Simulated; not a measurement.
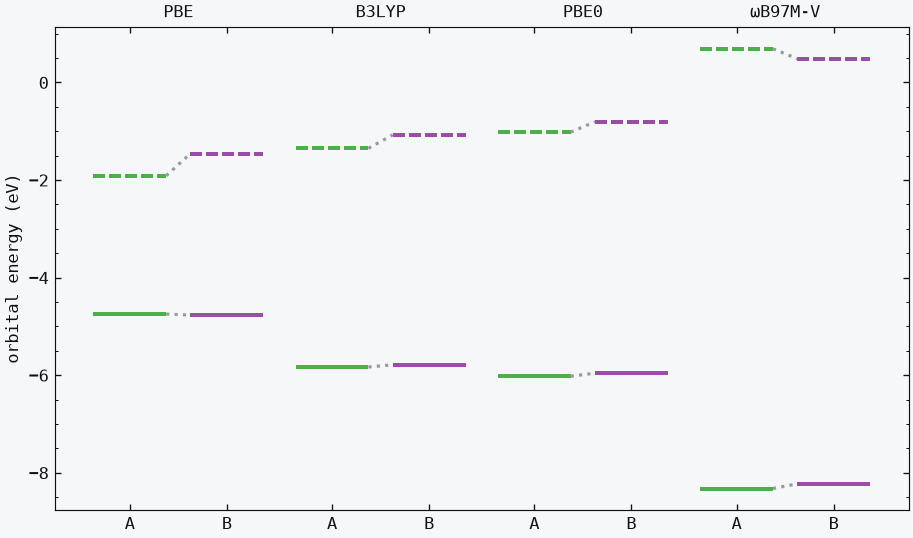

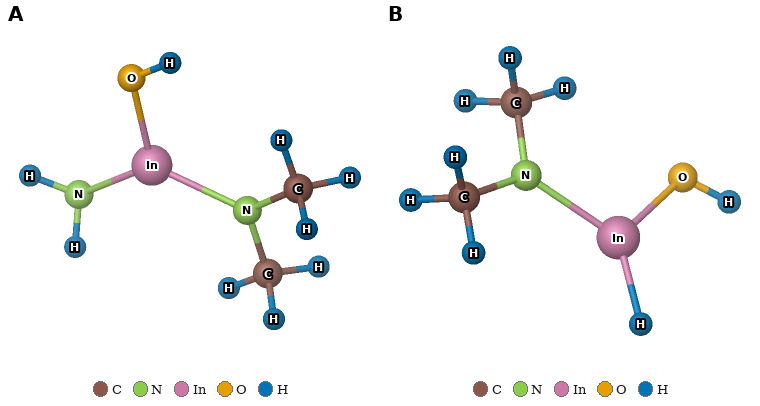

One change: A, C₂H₉InN₂O (SMILES C[N](C)[In]([NH2])[OH]), becomes B, C₂H₈InNO (SMILES C[N](C)[InH][OH]). NH₂ on In is replaced by H. HOMO (solid) and LUMO (dashed) computed in def2-TZVPP at PBE0-D4/def2-TZVP geometries, both minima by their frequencies, gas phase. Empty levels above zero depend strongly on the basis.

> What does the change do to HOMO and LUMO?

PBE: the HOMO falls by 0.02 eV, the LUMO rises by 0.45 eV, and the separation goes from 2.84 to 3.31 eV. B3LYP: the HOMO rises by 0.05 eV, the LUMO rises by 0.28 eV, and the separation goes from 4.48 to 4.71 eV. PBE0: the HOMO rises by 0.06 eV, the LUMO rises by 0.21 eV, and the separation goes from 5.00 to 5.15 eV. ωB97M-V: the HOMO rises by 0.10 eV, the LUMO falls by 0.20 eV, and the separation goes from 9.01 to 8.72 eV.

> Do the functionals agree on the effect?

Not on every direction; the HOMO shift lies between −0.02 and 0.10 eV and the LUMO shift between −0.20 and 0.45 eV, while the separations themselves differ by up to 6.2 eV between functionals.

Note: core potentials past krypton; spin-orbit coupling is left out, and with In it can shift these values; one conformer of each flexible molecule.
